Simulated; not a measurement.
## Isomers of C5H8O2

4 of its isomers, all singlets with charge 0: A = methyl cyclopropanecarboxylate `COC(=O)C1CC1`; B = methyl crotonate `C/C=C/C(=O)OC`; C = delta-valerolactone `O=C1CCCCO1`; D = `CC1CCC(=O)O1`.

Shapes, held fixed at every level: PBE0-D4/def2-TZVP. Flexible molecules stand in one conformer, not always the lowest. Programs: an electronic-structure code.

Electronic energies in kJ/mol, without zero-point or thermal terms.

```csv
level,kind,B − A,C − A,D − A
HF/def2-TZVPP,Hartree–Fock,-45.1,-76.8,-99.5
SPW92/def2-TZVPP,LDA,-15.9,-88.2,-107.7
PBE-D4/def2-TZVPP,GGA,-30.0,-77.7,-100.9
PBE0-D4/def2-TZVPP,global hybrid,-21.7,-81.7,-104.5
MP2/def2-SVP,perturbation theory,-16.4,-71.8,-96.2
CCSD/def2-TZVPP,coupled cluster or CI,-30.7,-81.0,-105.5
CCSD(T)/CBS estimate,coupled cluster or CI,-33.5,-82.6,-106.8
```

The highest level, CCSD(T)/CBS estimate, puts D lowest of these. All levels agree on that. The B − A difference spans -45.1 to -15.9 kJ/mol over the levels. The CBS estimate extrapolates MP2 from def2-TZVPP and def2-QZVPP and adds CCSD(T) − MP2 in the triple-zeta set, cores frozen.

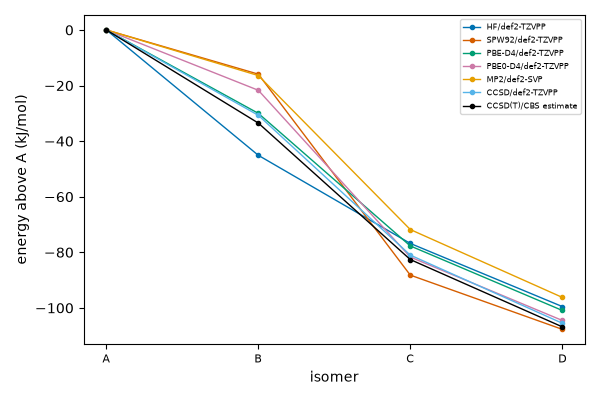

Relative energies of the isomers.

Time and hardware: 24 of the runs behind this (inputs of 15 atoms) took 1.4 s to 8.8 min of wall time each (median 4.7 s), on 2 to 8 threads of AMD EPYC 7R13 or Arm Neoverse V1, plus one NVIDIA H100 GPU for 18 of the runs. The hosts and some GPUs were shared with other jobs. The program was a development build.
